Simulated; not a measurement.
## Single-point calculation, with input and output: BHO2

- system: BHO2
- method: PBEsol/def2-SVPD, RKS, dispersion D4

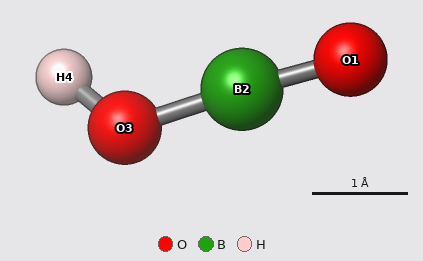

**Figure 1.** The structure as given in the input (ball-and-stick view, seen at a tilt; atoms are numbered from 1 in the order of the input). Bond lengths as drawn: B–O 1.20 to 1.31 Å and H–O 0.95 Å.

The input:
```yaml
crystal:
  periodic: [false, false, false]
  atoms:
    - {symbol: O, position_ang: [-0.936450, -3.300810, -2.029200]}
    - {symbol: B, position_ang: [-0.998230, -2.114580, -1.893320]}
    - {symbol: O, position_ang: [-1.014940, -0.823460, -1.692350]}
    - {symbol: H, position_ang: [-1.603570, -0.256780, -2.182510]}
basis:
  gaussian:
    orbitals: def2-SVPD
    ghost_atoms: [{symbol: C, position_ang: [0.307820, 1.112140, 0.764410]}, {symbol: C, position_ang: [1.136850, 1.132540, 1.784460]}, {symbol: F, position_ang: [1.830780, 0.047650, 2.161110]}, {symbol: H, position_ang: [0.148700, 0.221690, 0.181890]}, {symbol: H, position_ang: [-0.228660, 2.000320, 0.489000]}, {symbol: H, position_ang: [1.357710, 1.981300, 2.416500]}]
total_charge: 0
hamiltonian:
  xc: {name: PBEsol}
  dispersion: d4
```

Run as:
```bash
dft run molecule.yaml --threads 1 --pin off --max-ram 2610MiB --events-out events.jsonl --progress --plain --runs-dir runs
```

Output:
```
Functional definition: PBEsol
  name "PBEsol"
  exchange = pbesol_x
  correlation = pbesol_c
1137 factors; their error is unknown
mean field evaluation 1: about -4753.7359 eV, gradient 7.5e1 eV
mean field evaluation 2: about -4703.0391 eV, gradient 1.7e2 eV
mean field evaluation 4: about -4763.1745 eV, gradient 1.3e1 eV
mean field evaluation 8: about -4763.4738 eV, gradient 1.5e-1 eV
mean field evaluation 16: about -4763.4512 eV, gradient 9.4e-6 eV
mean field -4763.45117151 eV, -175.0536017699 hartree, gradient 9.4e-6 eV, S^2 0.000000; 0 other end points of the search recorded, 0 dependent functions left out
reference -4763.45121525 eV, -175.0536033771 hartree; 11, 11 occupied and 150, 150 virtual orbitals, 1137 factors
Total energy: -4763.46259387 eV, -175.0540215337 hartree
```

Results in brief:

| quantity | value |
| --- | --- |
| outcome | converged |
| total energy | −175.054022 hartree |
| SCF energy | −175.053603 hartree |
| dispersion energy | −0.000418 hartree |
| basis functions | 161 |
| SCF solution under orbital rotations | stable |
| hardware | 1 thread of Intel Xeon @ 2.70GHz, 189 GiB of memory available, shared host |
| wall time | 3.3 s |
| peak memory | 0.18 GiB |
